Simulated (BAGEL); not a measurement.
**C6H12 (2-ethyl-1-butene): B3LYP/6-31G(d) (density fitting with cc-pvqz-jkfit, spherical functions)**

Aim: the energy change on altering one bond length of C6H12 (2-ethyl-1-butene) at B3LYP/6-31G* (density fitting with cc-pvqz-jkfit, spherical functions), from 2 runs. 

Program for the calculation: BAGEL 1.2.2.

## 1. The structure to begin with

The species is C6H12 (18 atoms), meant as a singlet with charge 0. SMILES: `C=C(CC)CC`. Geometry: relaxed at PBE0-D4/def2-TZVP. This is one conformer, not always the lowest.

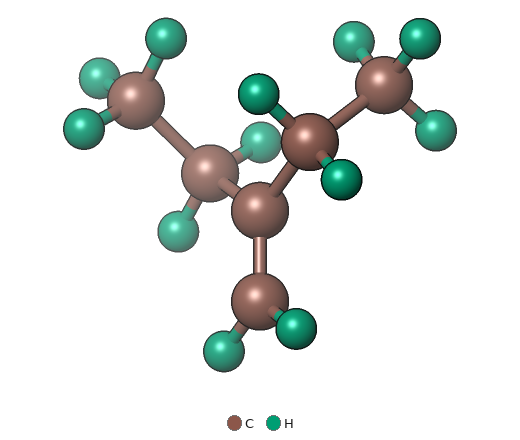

The structure, seen from a chosen angle (carbon brown, hydrogen teal).

## 2. The energy at B3LYP/6-31G(d) (density fitting with cc-pvqz-jkfit, spherical functions)

Contents of calc.json:

```json
{ "bagel" : [

{
  "title" : "molecule",
  "basis" : "6-31gs.json",
  "df_basis" : "cc-pvqz-jkfit",
  "angstrom" : true,
  "geometry" : [
    { "atom" : "C", "xyz" : [      -0.985500,      -1.617230,      -0.997690 ] },
    { "atom" : "C", "xyz" : [      -0.373120,      -0.612640,      -0.378080 ] },
    { "atom" : "C", "xyz" : [       0.711470,      -0.865590,       0.630670 ] },
    { "atom" : "C", "xyz" : [       2.040270,      -0.203560,       0.284060 ] },
    { "atom" : "C", "xyz" : [      -0.740890,       0.816510,      -0.661180 ] },
    { "atom" : "C", "xyz" : [      -1.195750,       1.590000,       0.571250 ] },
    { "atom" : "H", "xyz" : [      -0.720980,      -2.650660,      -0.799700 ] },
    { "atom" : "H", "xyz" : [      -1.772370,      -1.439930,      -1.723330 ] },
    { "atom" : "H", "xyz" : [       0.852970,      -1.944820,       0.731190 ] },
    { "atom" : "H", "xyz" : [       0.382070,      -0.506690,       1.613140 ] },
    { "atom" : "H", "xyz" : [       2.396350,      -0.532200,      -0.695420 ] },
    { "atom" : "H", "xyz" : [       2.803140,      -0.457610,       1.023180 ] },
    { "atom" : "H", "xyz" : [       1.957070,       0.885500,       0.260160 ] },
    { "atom" : "H", "xyz" : [      -1.529390,       0.832990,      -1.418060 ] },
    { "atom" : "H", "xyz" : [       0.120540,       1.330320,      -1.104440 ] },
    { "atom" : "H", "xyz" : [      -1.494170,       2.605530,       0.302040 ] },
    { "atom" : "H", "xyz" : [      -0.401200,       1.668760,       1.316920 ] },
    { "atom" : "H", "xyz" : [      -2.050510,       1.101310,       1.045300 ] }
  ]
},

{
  "title" : "ks",
  "xc_func" : "b3lyp"
},

{
  "title" : "print",
  "file" : "orbitals.molden",
  "orbitals" : true
}

]}
```

The basis set 6-31G* is read from a file made from the Basis Set Exchange's data (not shown).

The run is started by

```bash
$ BAGEL_NUM_THREADS=1 BAGEL calc.json > calc.out
```

What it wrote:

```text
* using 1 threads per process

  ===============================================================
  ===============================================================

  *** Geometry ***

  { "atom" : "C", "xyz" : [     -1.862325,     -3.056122,     -1.885361 ] },
  { "atom" : "C", "xyz" : [     -0.705095,     -1.157722,     -0.714468 ] },
  { "atom" : "C", "xyz" : [      1.344483,     -1.635728,      1.191794 ] },
  { "atom" : "C", "xyz" : [      3.855552,     -0.384673,      0.536796 ] },
  { "atom" : "C", "xyz" : [     -1.400079,      1.542980,     -1.249449 ] },
  { "atom" : "C", "xyz" : [     -2.259640,      3.004665,      1.079506 ] },
[... 10 lines of this table left out ...]
  { "atom" : "H", "xyz" : [     -0.758158,      3.153499,      2.488618 ] },
  { "atom" : "H", "xyz" : [     -3.874902,      2.081174,      1.975331 ] },

  Number of auxiliary basis functions:     1248

  Since a DF basis is specified, we compute 2- and 3-index integrals:
    o Being stored without compression. Storage requirement is 0.116 GB

  Number of basis functions:      108
  Number of electrons      :       48

    * METHOD: MOLECULE                             5.94

  *** Kohn-Sham DFT ***

    * Removing 38604 points whose weight is below 1.00e-10
    * Grid points: 229704

  === Nuclear Repulsion ===
   241.6041409712

       - DIIS with orbital gradients will be used.

  === KS iteration (b3lyp / 6-31gs.json) ===
      0       -166.41312234          0.17484267           2.86
      1       -166.51383354          0.13156029           2.92
      2       -160.14909224          0.20172918           2.75
      3       -200.21402789          0.12096805           2.67
      4       -231.81964837          0.06598334           2.88
      5       -235.13103162          0.02840488           2.75
[... 12 lines of this table left out ...]
     18       -235.84662143          0.00000001           3.04
     19       -235.84662143          0.00000000           2.96
    * SCF iteration converged.

    * Permanent dipole moment:
           (   -0.094918,    -0.155784,    -0.096343) a.u.

    * METHOD: KS                                  63.97

    * METHOD: PRINT                                0.08

  ===============================================================
```

It took 71 s on 1 thread of AMD EPYC, shared host; peak memory 1.1 GiB.

## 3. The distorted shape at the same level

Contents of input.json:

```json
{ "bagel" : [

{
  "title" : "molecule",
  "basis" : "6-31gs.json",
  "df_basis" : "cc-pvqz-jkfit",
  "angstrom" : true,
  "geometry" : [
    { "atom" : "C", "xyz" : [   -1.169204,   -1.918590,   -1.183563 ] },
    { "atom" : "C", "xyz" : [   -0.373120,   -0.612640,   -0.378080 ] },
    { "atom" : "C", "xyz" : [    0.711470,   -0.865590,    0.630670 ] },
    { "atom" : "C", "xyz" : [    2.040270,   -0.203560,    0.284060 ] },
    { "atom" : "C", "xyz" : [   -0.740890,    0.816510,   -0.661180 ] },
    { "atom" : "C", "xyz" : [   -1.195750,    1.590000,    0.571250 ] },
    { "atom" : "H", "xyz" : [   -0.904684,   -2.952020,   -0.985573 ] },
    { "atom" : "H", "xyz" : [   -1.956074,   -1.741290,   -1.909203 ] },
    { "atom" : "H", "xyz" : [    0.852970,   -1.944820,    0.731190 ] },
    { "atom" : "H", "xyz" : [    0.382070,   -0.506690,    1.613140 ] },
    { "atom" : "H", "xyz" : [    2.396350,   -0.532200,   -0.695420 ] },
    { "atom" : "H", "xyz" : [    2.803140,   -0.457610,    1.023180 ] },
    { "atom" : "H", "xyz" : [    1.957070,    0.885500,    0.260160 ] },
    { "atom" : "H", "xyz" : [   -1.529390,    0.832990,   -1.418060 ] },
    { "atom" : "H", "xyz" : [    0.120540,    1.330320,   -1.104440 ] },
    { "atom" : "H", "xyz" : [   -1.494170,    2.605530,    0.302040 ] },
    { "atom" : "H", "xyz" : [   -0.401200,    1.668760,    1.316920 ] },
    { "atom" : "H", "xyz" : [   -2.050510,    1.101310,    1.045300 ] }
  ]
},
{
  "title" : "ks",
  "xc_func" : "b3lyp"
},
{
  "title" : "print",
  "file" : "orbitals.molden",
  "orbitals" : true
}

]}
```

The basis set 6-31G* is read from a file made from the Basis Set Exchange's data (not shown).

The run is started by

```bash
$ BAGEL_NUM_THREADS=1 BAGEL input.json > input.out
```

What it wrote:

```text
* using 1 threads per process

  ===============================================================
  ===============================================================

  *** Geometry ***

  { "atom" : "C", "xyz" : [     -2.209475,     -3.625610,     -2.236610 ] },
  { "atom" : "C", "xyz" : [     -0.705095,     -1.157722,     -0.714468 ] },
  { "atom" : "C", "xyz" : [      1.344483,     -1.635728,      1.191794 ] },
  { "atom" : "C", "xyz" : [      3.855552,     -0.384673,      0.536796 ] },
  { "atom" : "C", "xyz" : [     -1.400079,      1.542980,     -1.249449 ] },
  { "atom" : "C", "xyz" : [     -2.259640,      3.004665,      1.079506 ] },
[... 10 lines of this table left out ...]
  { "atom" : "H", "xyz" : [     -0.758158,      3.153499,      2.488618 ] },
  { "atom" : "H", "xyz" : [     -3.874902,      2.081174,      1.975331 ] },

  Number of auxiliary basis functions:     1248

  Since a DF basis is specified, we compute 2- and 3-index integrals:
    o Being stored without compression. Storage requirement is 0.116 GB

  Number of basis functions:      108
  Number of electrons      :       48

    * METHOD: MOLECULE                             6.27

  *** Kohn-Sham DFT ***

    * Removing 37707 points whose weight is below 1.00e-10
    * Grid points: 230601

  === Nuclear Repulsion ===
   233.3004838651

       - DIIS with orbital gradients will be used.

  === KS iteration (b3lyp / 6-31gs.json) ===
      0       -180.61096978          0.15890185           4.96
      1       -168.26963391          0.11792488           3.38
      2       -182.18291502          0.18579667           3.48
      3       -213.94537429          0.11105183           3.20
      4       -219.95527656          0.09412695           2.89
      5       -233.57907894          0.04848961           2.94
[... 16 lines of this table left out ...]
     22       -235.75906335          0.00000003           3.26
     23       -235.75906335          0.00000000           2.97
    * SCF iteration converged.

    * Permanent dipole moment:
           (   -0.163653,    -0.268649,    -0.165970) a.u.

    * METHOD: KS                                  83.02

    * METHOD: PRINT                                0.08

  ===============================================================
```

Wall time 90 s (1 thread of AMD EPYC, shared host); peak memory 1.1 GiB.

## 4. What came out

At B3LYP/6-31G* (density fitting with cc-pvqz-jkfit, spherical functions):

```
                                                         quantity          value
                                        first shape: total energy  -235.84662 Eh
                                       first shape: dipole moment         0.52 D
                                         first shape: HOMO energy       -6.50 eV
                                         first shape: LUMO energy        0.87 eV
                                       first shape: HOMO–LUMO gap        7.37 eV
                                    distorted shape: total energy  -235.75906 Eh
                                   distorted shape: dipole moment         0.90 D
                                     distorted shape: HOMO energy       -5.24 eV
                                     distorted shape: LUMO energy       -0.84 eV
                                   distorted shape: HOMO–LUMO gap        4.41 eV
energy change with the C1–C2 bond stretched from 1.330 to 1.729 Å       2.383 eV
```

What this shows: With the C1–C2 bond stretched from 1.330 to 1.729 Å the energy rises by 2.38 eV (55 kcal/mol). The first shape isn't relaxed at this level, so the change isn't measured from a minimum.
